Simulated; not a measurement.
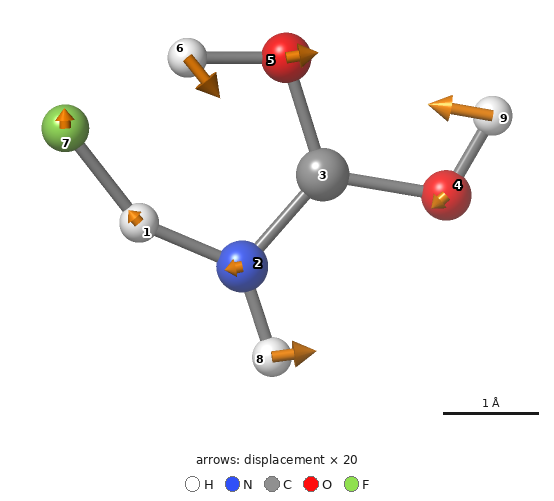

This is a constrained relaxation of CH$_{4}$FNO$_{2}$. The starting structure is drawn; orange arrows show the displacements, magnified 20 times. The two geometries are superimposed by the best rigid fit.

The picture is a ball-and-stick view, seen face on.

The reaction that was planned forms O5–H6, H1–F7 and breaks H1–N2, H6–F7 (atoms numbered from 1 in input order).

The calculation used RKS PBE0-D4/def2-SVP. (held fixed: the distance between atoms 5 (O) and 6 (H), the distance between atoms 1 (H) and 7 (F), the distance between atoms 1 (H) and 2 (N), the distance between atoms 6 (H) and 7 (F), counting from 1; force threshold 0.04 eV/Å; at most 150 steps)

> Atoms of which element are displaced furthest, and by how much?

Hydrogen: up to 0.035 Å, against 0.017 Å for oxygen.

> What happened in the run?

The energy falls by 0.018 eV in 4 geometry steps. The largest force component left free by the constraints goes from 0.64 to 0.015 eV/Å. The largest move after the best rigid fit is that of H9, 0.035 Å. By element the largest moves are H 0.035 Å, O 0.017 Å, F 0.011 Å, N 0.010 Å, C 0.001 Å. Some distances before and after: N2–C3 1.286 → 1.294 Å, C3–O4 1.324 → 1.318 Å, N2–H8 1.006 → 1.012 Å. Bond angles that change, for instance: H1–N2–H8 131.4° → 133.7°, C3–O4–H9 110.5° → 108.3°, C3–N2–H8 120.4° → 118.3°.

Cost: the PBE0-D4/def2-SVP run behind this (9 atoms in its input) took 7 s (wall time) on 4 threads of Arm Neoverse V1. Command: `dft run in.yaml --threads 4 --pin off --events-out ev --progress --plain --max-ram 9574MiB`. The host was shared, so the time is rough. The program was a development build.
